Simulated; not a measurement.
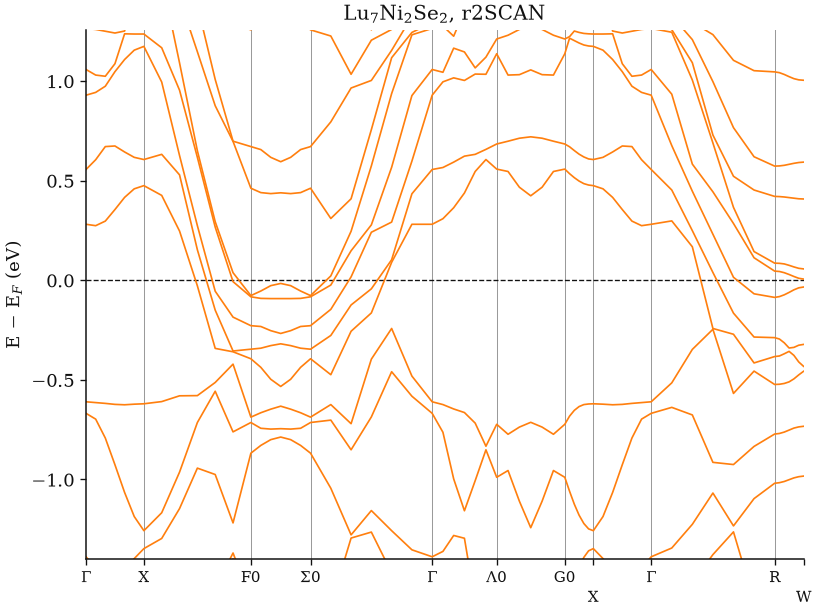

Band structure. Energies are counted from the Fermi level. The path runs straight from each named point to the next. The path has few k points, so lines between them are rough.

Calculation on Lu7Ni2Se2, space group Imm2, 11 atoms in the cell, a structure borrowed from another compound.

Method: DFT with r2SCAN, PAW plane waves, no spin polarisation, 6×6×6 k mesh, 500 eV cutoff.

Q: Does this material conduct, going by its bands?

A: A metal: bands cross the Fermi level along this path.

Q: Which levels at Γ lie nearest to the Fermi level?

A: At Γ the nearest levels lie 0.61 eV below and 0.28 eV above the Fermi level.

The run has no spin polarisation, so a magnetic state may lie lower. The structure was built from a prototype or by substitution, so it need not be a known phase. The atoms aren't at rest in this cell (largest force 0.7 eV/Å), so the relaxed material can differ. Spin-orbit coupling is left out, which matters for Lu.

The run behind this (11 atoms in its input) took 17 min of wall time on one thread (processor not recorded). The program was a development build.
